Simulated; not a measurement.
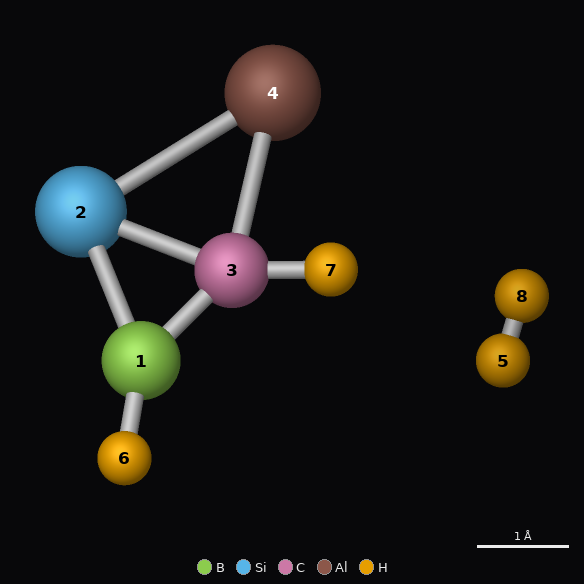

Atoms carry their numbers in the input. Computed geometry: PBE0-D4/def2-TZVP optimisation. No frequency run is at hand to confirm it as a minimum.

### Which bond is the longest?

Si2–Al4, 2.522 Å.

### What is the dihedral angle B1–C3–Al4–Si2?

0° in size, that is syn (eclipsed).

Timing: the PBE0-D4/def2-TZVP run behind this (8 atoms in its input) needed 3.6 min of wall time on 2 threads of Arm Neoverse V1. The host was shared with other jobs. The program was a development build.
